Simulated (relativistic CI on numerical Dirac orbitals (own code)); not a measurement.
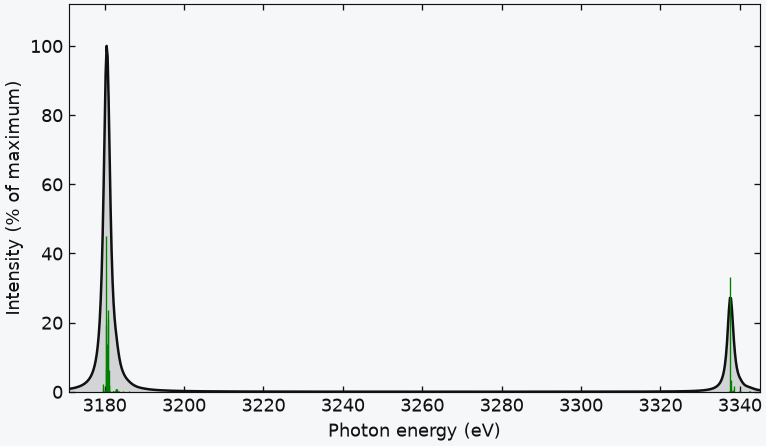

L₂,₃ X-ray absorption of Pd V (Pd⁴⁺), [Kr] 4d⁶, in a field of D3d symmetry with 10Dq = 22,350, Dσ = 1,200, Dτ = −300 cm⁻¹. Sticks are the strongest transitions, on a scale of their own. Multiplet model: relativistic Dirac–Coulomb–Breit theory, one configuration a step, Slater integrals scaled by 0.8, 300 K, Voigt broadening (Lorentzian 1.6 eV, Gaussian 0.5 eV full widths), computed with a radial Dirac CI code.

Question: Describe the spectrum.

Answer: The main maxima lie at 3180.6 eV (100) and 3337.6 eV (27), heights in % of the largest; the centroid is at 3213.5 eV. The lower edge holds 0.79 of the intensity (branching ratio, edges parted at 3264 eV), and the core spin-orbit splitting of the orbitals is 162 eV. The ground state has S = 0.16.

Note: free-ion energies, so absolute edge positions are off by a few eV from solids.
